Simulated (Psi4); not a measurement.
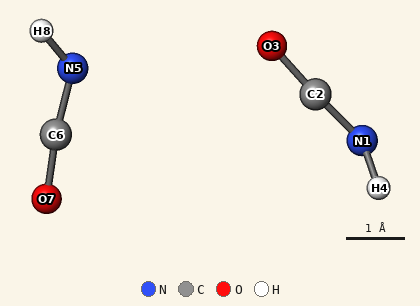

**Figure 1.** The structure as given in the input (ball-and-stick view, seen at a tilt; atoms are numbered from 1 in the order of the input).

**Interaction calculation, with input and output: C₂H₂N₂O₂ (part 1 of 2)**

System: C₂H₂N₂O₂, SMILES N=C=O.N=C=O.
Method: SAPT0/def2-SVPD, RHF (Psi4 1.11).

Output:
```
Psi4 1.11 release

   => Loading Basis Set <=

    Name: DEF2-SVPD
    Role: ORBITAL
    Keyword: BASIS

   => Loading Basis Set <=

    Name: DEF2-SVPD
    Role: ORBITAL
    Keyword: BASIS

  //>>>>>>>>>>>>>>>>>>>>>>>>>>>>>>>>>>>//
  //              Dimer HF             //
  //<<<<<<<<<<<<<<<<<<<<<<<<<<<<<<<<<<<//

   => Loading Basis Set <=

    Name: DEF2-SVPD
    Role: ORBITAL
    Keyword: BASIS

         ---------------------------------------------------------
                                   SCF
                              RHF Reference
                        1 Threads,   1525 MiB Core
         ---------------------------------------------------------

  ==> Geometry <==

    Molecular point group: c1
    Full point group: C1

    Geometry (in Angstrom), charge = 0, multiplicity = 1:

       Center              X                  Y                   Z               Mass
    ------------   -----------------  -----------------  -----------------  -----------------
         N            0.505030000000    -0.390800000000    -0.422600000000    14.003074004430
         C           -0.462280000000     0.160800000000     0.046400000000    12.000000000000
         O           -1.461780000000     0.645200000000     0.383400000000    15.994914619570
         H            1.419020000000    -0.415200000000    -0.007200000000     1.007825032230
         N           -3.749160000000    -1.310200000000     2.441270000000    14.003074004430
         C           -3.192210000000    -2.215900000000     3.015220000000    12.000000000000
         O           -2.596570000000    -3.115710000000     3.442730000000    15.994914619570
         H           -4.392170000000    -0.663340000000     2.861580000000     1.007825032230

  Running in c1 symmetry.

  Rotational constants: A =      0.20485  B =      0.01602  C =      0.01493 [cm^-1]
  Rotational constants: A =   6141.15414  B =    480.31606  C =    447.45803 [MHz]
  Nuclear repulsion =  172.630563784654981

  Charge       = 0
  Multiplicity = 1
  Electrons    = 44
  Nalpha       = 22
  Nbeta        = 22

  ==> Algorithm <==

  SCF Algorithm Type is DF.
  DIIS enabled.
  MOM disabled.
  Fractional occupation disabled.
  Guess Type is SAD.
  Energy threshold   = 1.00e-08
  Density threshold  = 1.00e-08
  Integral threshold = 1.00e-12

  ==> Primary Basis <==

  Basis Set: DEF2-SVPD
    Blend: DEF2-SVPD
    Number of shells: 58
    Number of basis functions: 142
    Number of Cartesian functions: 154
    Spherical Harmonics?: true
    Max angular momentum: 2

   => Loading Basis Set <=

    Name: (DEF2-SVPD AUX)
    Role: JKFIT
    Keyword: DF_BASIS_SCF

  ==> Integral Setup <==

  DFHelper Memory: AOs need 0.075 GiB; user supplied 1.118 GiB.
  SCF_SUBTYPE=INCORE selected. In-core MEM_DF algorithm will be used.
  Using in-core AOs.

  ==> MemDFJK: Density-Fitted J/K Matrices <==

    J tasked:                   Yes
    K tasked:                   Yes
    wK tasked:                   No
    Memory [MiB]:              1144
    Algorithm:                 Core
    Schwarz Cutoff:           1E-12
    Mask sparsity (%):       7.5084
    Fitting Condition:        1E-10

   => Auxiliary Basis Set <=

  Basis Set: (DEF2-SVPD AUX)
    Blend: DEF2-UNIVERSAL-JKFIT
    Number of shells: 162
    Number of basis functions: 494
    Number of Cartesian functions: 590
    Spherical Harmonics?: true
    Max angular momentum: 4

  Minimum eigenvalue in the overlap matrix is 1.8900165212E-04.
  Reciprocal condition number of the overlap matrix is 2.7969483784E-05.
    Using symmetric orthogonalization.

  ==> Pre-Iterations <==

  SCF Guess: Superposition of Atomic Densities via on-the-fly atomic UHF (no occupation information).

   -------------------------
    Irrep   Nso     Nmo
   -------------------------
     A        142     142
   -------------------------
    Total     142     142
   -------------------------

  ==> Iterations <==

                           Total Energy        Delta E     RMS |[F,P]|

   @DF-RHF iter SAD:  -333.80589182521112   -3.33806e+02   0.00000e+00
   @DF-RHF iter   1:  -335.12798679691838   -1.32209e+00   4.53902e-03 DIIS/ADIIS
   @DF-RHF iter   2:  -335.22478419430047   -9.67974e-02   2.93559e-03 DIIS/ADIIS
   @DF-RHF iter   3:  -335.28780836430246   -6.30242e-02   3.40719e-04 DIIS/ADIIS
   @DF-RHF iter   4:  -335.28913132305274   -1.32296e-03   1.38641e-04 DIIS/ADIIS
   @DF-RHF iter   5:  -335.28942069569860   -2.89373e-04   5.25760e-05 DIIS
   @DF-RHF iter   6:  -335.28948699949962   -6.63038e-05   2.19028e-05 DIIS
   @DF-RHF iter   7:  -335.28951005244261   -2.30529e-05   8.69758e-06 DIIS
   @DF-RHF iter   8:  -335.28951402171083   -3.96927e-06   3.01230e-06 DIIS
   @DF-RHF iter   9:  -335.28951442849683   -4.06786e-07   1.25912e-06 DIIS
   @DF-RHF iter  10:  -335.28951444952634   -2.10295e-08   3.61579e-07 DIIS
   @DF-RHF iter  11:  -335.28951445220434   -2.67801e-09   7.70473e-08 DIIS
   @DF-RHF iter  12:  -335.28951445237789   -1.73543e-10   2.90777e-08 DIIS
   @DF-RHF iter  13:  -335.28951445239250   -1.46088e-11   1.04961e-08 DIIS
   @DF-RHF iter  14:  -335.28951445239420   -1.70530e-12   2.22241e-09 DIIS
  Energy and wave function converged.

  ==> Post-Iterations <==

    Orbital Energies [Eh]
    ---------------------

    Doubly Occupied:

       1A    -20.623535     2A    -20.623508     3A    -15.595904
       4A    -15.595252     5A    -11.422462     6A    -11.421704
       7A     -1.465029     8A     -1.464623     9A     -1.254214
      10A     -1.252760    11A     -0.811663    12A     -0.810110
      13A     -0.731442    14A     -0.731027    15A     -0.662298
      16A     -0.660503    17A     -0.650264    18A     -0.649906
      19A     -0.485488    20A     -0.484106    21A     -0.455434
      22A     -0.452077

    Virtual:

      23A      0.075585    24A      0.099395    25A      0.137206
      26A      0.141175    27A      0.159534    28A      0.163533
      29A      0.169407    30A      0.171300    31A      0.183511
      32A      0.199214    33A      0.213970    34A      0.215712
      35A      0.229579    36A      0.236938    37A      0.272699
      38A      0.273891    39A      0.282058    40A      0.286088
      41A      0.293879    42A      0.305413    43A      0.343887
      44A      0.347358    45A      0.362075    46A      0.367367
      47A      0.390744    48A      0.418836    49A      0.438070
      50A      0.457849    51A      0.491026    52A      0.494621
      53A      0.505172    54A      0.539452    55A      0.567285
      56A      0.576029    57A      0.579838    58A      0.597162
      59A      0.609608    60A      0.613185    61A      0.632033
      62A      0.635000    63A      0.650309    64A      0.680586
      65A      0.693876    66A      0.716957    67A      0.719877
      68A      0.728919    69A      0.741959    70A      0.746393
      71A      0.760094    72A      0.764433    73A      0.776277
      74A      0.784212    75A      0.796404    76A      0.808166
      77A      0.827658    78A      0.842953    79A      0.848596
      80A      0.865595    81A      0.878779    82A      0.959129
      83A      0.998855    84A      1.027231    85A      1.194423
      86A      1.218638    87A      1.241845    88A      1.245131
      89A      1.305246    90A      1.314325    91A      1.447675
      92A      1.460184    93A      1.486971    94A      1.539485
      95A      1.562952    96A      1.581885    97A      1.730173
      98A      1.747198    99A      1.763557   100A      1.779320
     101A      1.808501   102A      1.816272   103A      1.881988
     104A      1.891029   105A      1.910514   106A      1.939348
     107A      2.015238   108A      2.023669   109A      2.037127
     110A      2.047792   111A      2.084545   112A      2.096586
     113A      2.123940   114A      2.142545   115A      2.144638
     116A      2.177571   117A      2.260348   118A      2.277125
     119A      2.538708   120A      2.544236   121A      2.809083
     122A      2.843310   123A      2.919734   124A      2.920591
     125A      3.015937   126A      3.026249   127A      3.183619
     128A      3.191585   129A      3.198099   130A      3.209403
     131A      3.228624   132A      3.234441   133A      3.540910
     134A      3.547042   135A      3.842921   136A      3.845817
     137A      3.852750   138A      3.856747   139A      4.065350
     140A      4.065829   141A      4.396420   142A      4.406929

    Final Occupation by Irrep:
              A
    DOCC [    22 ]
    NA   [    22 ]
    NB   [    22 ]

  @DF-RHF Final Energy:  -335.28951445239420

   => Energetics <=

    Nuclear Repulsion Energy =            172.6305637846549814
    One-Electron Energy =                -799.2335331438927142
    Two-Electron Energy =                 291.3134549068435035
    Total Energy =                       -335.2895144523942008

Computation Completed

Properties will be evaluated at   0.000000,   0.000000,   0.000000 [a0]

Properties computed using the SCF density matrix

 Multipole Moments:

 ------------------------------------------------------------------------------------
     Multipole            Electronic (a.u.)      Nuclear  (a.u.)        Total (a.u.)
 ------------------------------------------------------------------------------------

 L = 1.  Multiply by 2.5417464519 to convert [e a0] to [Debye]
 Dipole X            :        151.5699347         -151.3213313            0.2486034
 Dipole Y            :         85.7620961          -85.1892695            0.5728266
 Dipole Z            :       -124.1456063          124.6535729            0.5079666
 Magnitude           :                                                    0.8049621

 ------------------------------------------------------------------------------------

	total time  =          2 seconds =       0.03 minutes

  //>>>>>>>>>>>>>>>>>>>>>>>>>>>>>>>>>>>//
  //            Monomer A HF           //
  //<<<<<<<<<<<<<<<<<<<<<<<<<<<<<<<<<<<//

  ==> Geometry <==

    Molecular point group: c1
    Full point group: C1

    Geometry (in Angstrom), charge = 0, multiplicity = 1:

       Center              X                  Y                   Z               Mass
    ------------   -----------------  -----------------  -----------------  -----------------
         N            0.505030000000    -0.390800000000    -0.422600000000    14.003074004430
         C           -0.462280000000     0.160800000000     0.046400000000    12.000000000000
         O           -1.461780000000     0.645200000000     0.383400000000    15.994914619570
         H            1.419020000000    -0.415200000000    -0.007200000000     1.007825032230
      Gh(N)          -3.749160000000    -1.310200000000     2.441270000000    14.003074004430
      Gh(C)          -3.192210000000    -2.215900000000     3.015220000000    12.000000000000
      Gh(O)          -2.596570000000    -3.115710000000     3.442730000000    15.994914619570
      Gh(H)          -4.392170000000    -0.663340000000     2.861580000000     1.007825032230

  Running in c1 symmetry.

  Rotational constants: A =      0.20485  B =      0.01602  C =      0.01493 [cm^-1]
  Rotational constants: A =   6141.15414  B =    480.31606  C =    447.45803 [MHz]
  Nuclear repulsion =   59.480461533519268

  Charge       = 0
  Multiplicity = 1
  Electrons    = 22
  Nalpha       = 11
  Nbeta        = 11

  ==> Iterations <==

                           Total Energy        Delta E     RMS |[F,P]|

   @DF-RHF iter SAD:  -166.90263292443717   -1.66903e+02   0.00000e+00
   @DF-RHF iter   1:  -167.56417473264679   -6.61542e-01   3.20602e-03 DIIS/ADIIS
   @DF-RHF iter   2:  -167.61272409246567   -4.85494e-02   2.07174e-03 DIIS/ADIIS
   @DF-RHF iter   3:  -167.64405266539936   -3.13286e-02   2.40839e-04 DIIS/ADIIS
   @DF-RHF iter   4:  -167.64470635351736   -6.53688e-04   1.02762e-04 DIIS/ADIIS
   @DF-RHF iter   5:  -167.64486003344871   -1.53680e-04   3.75105e-05 DIIS
   @DF-RHF iter   6:  -167.64489390259712   -3.38691e-05   1.54222e-05 DIIS
   @DF-RHF iter   7:  -167.64490548239925   -1.15798e-05   6.12621e-06 DIIS
   @DF-RHF iter   8:  -167.64490746014545   -1.97775e-06   2.01875e-06 DIIS
   @DF-RHF iter   9:  -167.64490766441790   -2.04272e-07   3.60483e-07 DIIS
   @DF-RHF iter  10:  -167.64490766843889   -4.02099e-09   8.27490e-08 DIIS
   @DF-RHF iter  11:  -167.64490766866754   -2.28653e-10   2.02486e-08 DIIS
   @DF-RHF iter  12:  -167.64490766867894   -1.13971e-11   4.92729e-09 DIIS
  Energy and wave function converged.

  ==> Post-Iterations <==

    Final Occupation by Irrep:
              A
    DOCC [    11 ]
    NA   [    11 ]
    NB   [    11 ]

  @DF-RHF Final Energy:  -167.64490766867894

   => Energetics <=

    Nuclear Repulsion Energy =             59.4804615335192679
    One-Electron Energy =                -345.8633590634607344
    Two-Electron Energy =                 118.7379898612625482
    Total Energy =                       -167.6449076686789397

Computation Completed

Properties will be evaluated at   0.000000,   0.000000,   0.000000 [a0]

Properties computed using the SCF density matrix

 Multipole Moments:

 ------------------------------------------------------------------------------------
     Multipole            Electronic (a.u.)      Nuclear  (a.u.)        Total (a.u.)
 ------------------------------------------------------------------------------------

 L = 1.  Multiply by 2.5417464519 to convert [e a0] to [Debye]
 Dipole X            :         18.8483781          -17.9782685            0.8701096
 Dipole Y            :         -5.7202034            5.6230691           -0.0971343
 Dipole Z            :         -0.4510379            0.7184739            0.2674360
 Magnitude           :                                                    0.9154495

 ------------------------------------------------------------------------------------

	total time  =          2 seconds =       0.03 minutes
```

Time and hardware: the Psi4 run behind this (8 atoms in its input) took 10 s on one thread of Intel Xeon Platinum 8259CL (Skylake/Cascade Lake). Launch command: `psi4 -n 1 calc.in calc.out`. The host was shared with other jobs, which can slow a run.
